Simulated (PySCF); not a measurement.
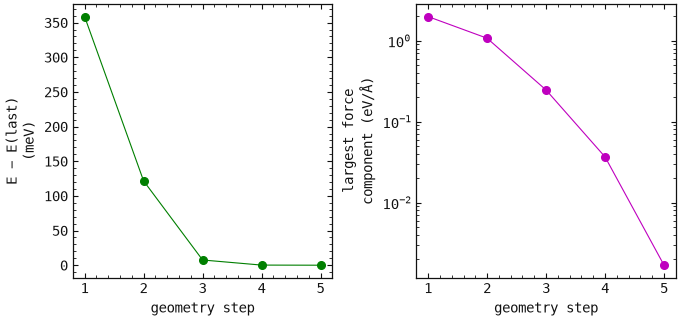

History of a geometry optimisation. The start has point group D3h, which is kept. A held symmetry can leave a saddle point.

The run: FeH3 molecule, multiplicity 6, by PySCF 2.14.0, UKS-based r2SCAN, Fe def2-TZVP, H def2-TZVP; non-relativistic Hamiltonian; density fitting.

Q: How did it end, and what did it gain?

A: The optimisation met its thresholds at geometry 5, counting the start as the first. The energy fell by about 360 meV from the first step to the last. The largest force component goes from about 2 eV/Å at the start to 1.7 × 10⁻³ eV/Å at the end.

The PySCF run behind this (4 atoms in its input) needed 12 s of wall time on 2 threads of Arm Neoverse N1. The host was shared with other jobs.
